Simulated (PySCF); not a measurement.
**C4H4F (SMILES C=C1[CH]C1F): UMP2/aug-cc-pVDZ**

Aim: the vertical ionisation energy of C4H4F at UMP2/aug-cc-pVDZ, from 2 runs. Input form: a Python script.

Program for the calculation: PySCF 2.14.0.

4 further runs of the same task are left out: 4 set aside as unsound or not needed.

## Step 1: The molecule

C4H4F: 9 atoms, total charge 0, spin state doublet. As SMILES, `C=C1[CH]C1F`. Geometry: relaxed at GFN2-xTB.

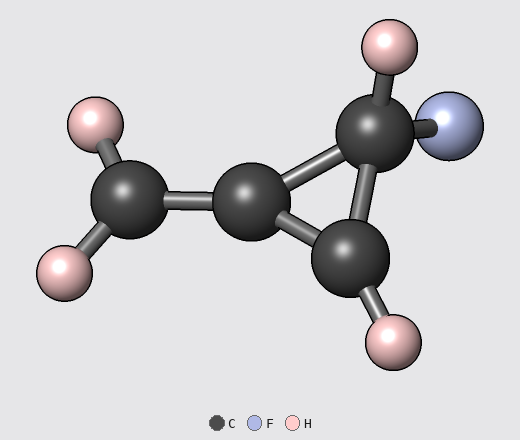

The structure, seen from a chosen angle (carbon dark grey, fluorine light blue, hydrogen pink).

## Step 2: The energy at UMP2/aug-cc-pVDZ

The input, calc.py:

```python
from pyscf import gto, scf, mp

mol = gto.Mole()
mol.atom = '''
C    0.294520   0.960460   1.250630
C    0.028180   0.040610   0.303050
C   -0.457860  -1.167960  -0.096490
C    0.111710  -0.308170  -1.141230
F   -0.737820   0.309490  -2.043750
H    0.122100   0.745520   2.290540
H    0.681980   1.930030   0.992320
H   -1.093960  -1.996380   0.090790
H    1.051150  -0.513590  -1.645860
'''
mol.spin = 1
mol.charge = 0
mol.verbose = 4
mol.max_memory = 1860
mol.basis = 'aug-cc-pvdz'
mol.build()

mf = scf.UHF(mol)
mf.conv_tol = 1e-10
mf.kernel()
if not mf.converged:
    mf = mf.newton().run(mf.mo_coeff, mf.mo_occ)

pt = mp.MP2(mf).run()
e_tot = pt.e_tot
print(f'total energy: {e_tot:.8f} hartree')
```

On the command line:

```
$ OMP_NUM_THREADS=1 python calc.py
```

Log:

```text
PySCF version 2.14.0

[INPUT] num. atoms = 9
[INPUT] num. electrons = 37
[INPUT] charge = 0
[INPUT] spin (= nelec alpha-beta = 2S) = 1
[INPUT] symmetry False subgroup None
[INPUT] Mole.unit = angstrom
[INPUT] Symbol           X                Y                Z      unit          X                Y                Z       unit  Magmom
[INPUT]  1 C      0.294520000000   0.960460000000   1.250630000000 AA    0.556562138207   1.815006353600   2.363348183165 Bohr   0.0
[INPUT]  2 C      0.028180000000   0.040610000000   0.303050000000 AA    0.053252482190   0.076741777919   0.572681502049 Bohr   0.0
[INPUT]  3 C     -0.457860000000  -1.167960000000  -0.096490000000 AA   -0.865230003393  -2.207124524447  -0.182339673759 Bohr   0.0
[INPUT]  4 C      0.111710000000  -0.308170000000  -1.141230000000 AA    0.211101305375  -0.582356899807  -2.156612145137 Bohr   0.0
[INPUT]  5 F     -0.737820000000   0.309490000000  -2.043750000000 AA   -1.394277729227   0.584851338292  -3.862127767080 Bohr   0.0
[INPUT]  6 H      0.122100000000   0.745520000000   2.290540000000 AA    0.230735559809   1.408828620386   4.328493277361 Bohr   0.0
[INPUT]  7 H      0.681980000000   1.930030000000   0.992320000000 AA    1.288755422431   3.647228112194   1.875213027928 Bohr   0.0
[INPUT]  8 H     -1.093960000000  -1.996380000000   0.090790000000 AA   -2.067284791229  -3.772611440559   0.171568234849 Bohr   0.0
[INPUT]  9 H      1.051150000000  -0.513590000000  -1.645860000000 AA    1.986385615837  -0.970544440315  -3.110224639377 Bohr   0.0

nuclear repulsion = 153.274777878675
number of shells = 60
number of NR pGTOs = 219
number of NR cGTOs = 151
basis = aug-cc-pvdz
ecp = {}

******** <class 'pyscf.scf.uhf.UHF'> ********
method = UHF
initial guess = minao
damping factor = 0
level_shift factor = 0
DIIS = <class 'pyscf.scf.diis.CDIIS'>
diis_start_cycle = 1
diis_space = 8
diis_damp = 0
SCF conv_tol = 1e-10
SCF conv_tol_grad = None
SCF max_cycles = 50
direct_scf = True
direct_scf_tol = 1e-13
number electrons alpha = 19  beta = 18
Set gradient conv threshold to 1e-05
init E= -254.323776787759
[... the frontier-level lines of each cycle are left out ...]

cycle= 1 E= -253.035110585376  delta_E= 1.29  |g|= 0.401  |ddm|= 3.87
cycle= 2 E= -253.116071375093  delta_E= -0.081  |g|= 0.23  |ddm|= 0.822
cycle= 3 E= -253.137953658385  delta_E= -0.0219  |g|= 0.0637  |ddm|= 0.365
cycle= 4 E= -253.143705234914  delta_E= -0.00575  |g|= 0.0308  |ddm|= 0.239
cycle= 5 E= -253.145794107727  delta_E= -0.00209  |g|= 0.0201  |ddm|= 0.114
cycle= 6 E= -253.147257770796  delta_E= -0.00146  |g|= 0.0068  |ddm|= 0.168
cycle= 7 E= -253.147377534272  delta_E= -0.00012  |g|= 0.00288  |ddm|= 0.0559
cycle= 8 E= -253.147392483754  delta_E= -1.49e-05  |g|= 0.00144  |ddm|= 0.0155
cycle= 9 E= -253.147398112962  delta_E= -5.63e-06  |g|= 0.000622  |ddm|= 0.0092
cycle= 10 E= -253.147399313847  delta_E= -1.2e-06  |g|= 0.000247  |ddm|= 0.00428
cycle= 11 E= -253.147399472106  delta_E= -1.58e-07  |g|= 0.00012  |ddm|= 0.00135
cycle= 12 E= -253.147399507714  delta_E= -3.56e-08  |g|= 5.27e-05  |ddm|= 0.000631
cycle= 13 E= -253.147399515888  delta_E= -8.17e-09  |g|= 2.81e-05  |ddm|= 0.000296
cycle= 14 E= -253.147399518115  delta_E= -2.23e-09  |g|= 1.35e-05  |ddm|= 0.000165
cycle= 15 E= -253.147399518569  delta_E= -4.54e-10  |g|= 5e-06  |ddm|= 7.98e-05
cycle= 16 E= -253.147399518628  delta_E= -5.91e-11  |g|= 2.3e-06  |ddm|= 2.84e-05
Extra cycle  E= -253.147399518638  delta_E= -9.78e-12  |g|= 1.47e-06  |ddm|= 7.19e-06
converged SCF energy = -253.147399518638  <S^2> = 0.92828296  2S+1 = 2.1709749

******** <class 'pyscf.mp.ump2.UMP2'> ********
nocc = (np.int64(19), np.int64(18)), nmo = (151, 151)
E(UMP2) = -253.868751852012  E_corr = -0.721352333373978
E(SCS-UMP2) = -253.848722663071  E_corr = -0.701323144433649
E_corr(same-spin) = -0.189576525709759
E_corr(oppo-spin) = -0.531775807664219
total energy: -253.86875185 hartree
```

Run time: 41 s. Hardware: 1 thread of Arm Neoverse V1, shared host; peak memory 1.2 GiB.

## Step 3: The singlet cation at the same level

The input, run.py:

```python
from pyscf import gto, scf, mp

molecule = gto.M(
    atom='''
C      0.556562     1.815006     2.363348
C      0.053252     0.076742     0.572682
C     -0.865230    -2.207125    -0.182340
C      0.211101    -0.582357    -2.156612
F     -1.394278     0.584851    -3.862128
H      0.230736     1.408829     4.328493
H      1.288755     3.647228     1.875213
H     -2.067285    -3.772611     0.171568
H      1.986386    -0.970544    -3.110225
''',
    charge=1,
    verbose=3,
    spin=0,
    max_memory=1860,
    basis='aug-cc-pvdz',
    unit='bohr',
)

hf = scf.RHF(molecule)
hf.conv_tol = 1e-10
hf.kernel()
if not hf.converged:
    hf = hf.newton().run(hf.mo_coeff, hf.mo_occ)

pt = mp.MP2(hf).run()
e_final = pt.e_tot
print('E = %.10f Eh' % e_final)
```

On the command line:

```
$ OMP_NUM_THREADS=1 python run.py
```

Log:

```text
converged SCF energy = -252.842332611174
E(RMP2) = -253.562157275969  E_corr = -0.719824664795506
E(SCS-RMP2) = -253.546606122188  E_corr = -0.704273511014052
E = -253.5621572760 Eh
```

It took 12 s on 1 thread of Arm Neoverse V1, shared host; peak memory 0.85 GiB.

## Step 4: Summary of results

Level: UMP2/aug-cc-pVDZ.

| quantity | value |
| --- | --- |
| doublet C4H4F: total energy | -253.86875 Eh |
| doublet C4H4F: dipole moment (Hartree–Fock density) | 2.31 D |
| doublet C4H4F: HOMO energy (Hartree–Fock orbitals) (highest over α and β) | -9.78 eV |
| doublet C4H4F: LUMO energy (Hartree–Fock orbitals) (lowest over α and β) | 0.94 eV |
| doublet C4H4F: correlation energy | -721.4 mEh |
| doublet C4H4F: ⟨S²⟩ of the reference determinant | 0.928 |
| singlet cation: total energy | -253.56216 Eh |
| singlet cation: HOMO energy (Hartree–Fock orbitals) | -17.88 eV |
| singlet cation: LUMO energy (Hartree–Fock orbitals) | -6.80 eV |
| singlet cation: HOMO–LUMO gap (Hartree–Fock orbitals) | 11.08 eV |
| singlet cation: correlation energy | -719.8 mEh |
| vertical ionisation energy (to the singlet cation) | 8.343 eV |

In words: Removing an electron at fixed nuclei costs 8.34 eV (805 kJ/mol). Only the singlet of the ionised species was computed; a triplet could lie lower. ⟨S²⟩ (doublet C4H4F) is 0.93 where a pure doublet has 0.75: the reference is spin-contaminated. Mulliken charges (doublet C4H4F) of the mean-field density run from -0.69 on F5 to +1.15 on C4; in a basis this large or diffuse they mean little. Mulliken charges (singlet cation) of the mean-field density run from -0.62 on F5 to +1.24 on C4; in a basis this large or diffuse they mean little.
